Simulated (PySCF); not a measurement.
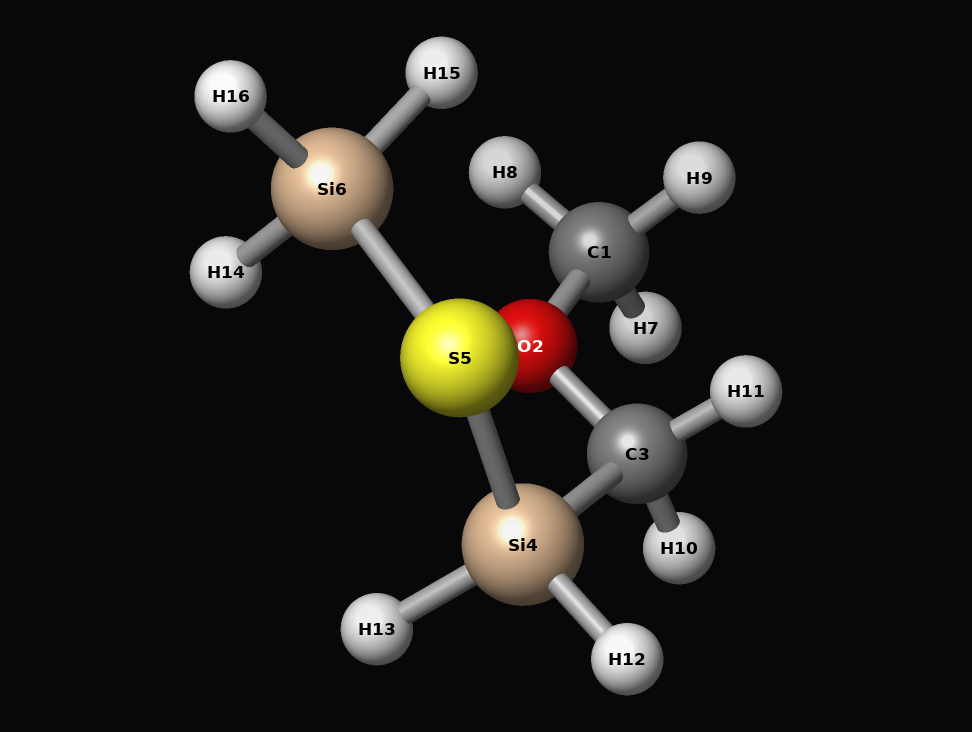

The computed structure is the end point of a PBE0-D3(BJ)/def2-SVP optimisation. No frequency run is at hand to confirm it as a minimum. Method: B3LYP/pcJ-1 indirect spin-spin coupling, non-relativistic, gas phase (PySCF 2.14.0). Isotopes: 13C, 1H, 17O, 33S, 29Si.

Give the spin–spin coupling constants of these pairs, with the number of bonds between them: Si4/H12, Si4/S5, S5/Si6, Si6/H15, Si6/H14, Si6/H16, Si4/H11, Si4/Si6, Si4/H10, Si4/H15, Si4/H14, Si4/H16, Si6/H13, Si6/H12.

| pair | bonds apart | J (Hz) |
| --- | --- | --- |
| Si4, H12 | 1 | −224.6 |
| Si4, S5 | 1 | 28.7 |
| S5, Si6 | 1 | 27.8 |
| Si6, H15 | 1 | −252.0 |
| Si6, H14 | 1 | −251.6 |
| Si6, H16 | 1 | −218.1 |
| Si4, H11 | 2 | 5.6 |
| Si4, Si6 | 2 | −3.6 |
| Si4, H10 | 2 | −2.0 |
| Si4, H15 | 3 | 0.5 |
| Si4, H14 | 3 | −3.8 |
| Si4, H16 | 3 | −6.4 |
| Si6, H13 | 3 | −2.2 |
| Si6, H12 | 3 | −9.4 |

Run time: the B3LYP/pcJ-1 indirect spin-spin coupling run behind this (16 atoms in its input) took 2.7 min of wall time on one thread of Arm Neoverse N1, with a peak memory of 1.2 GiB. The host was shared, so the time is rough.
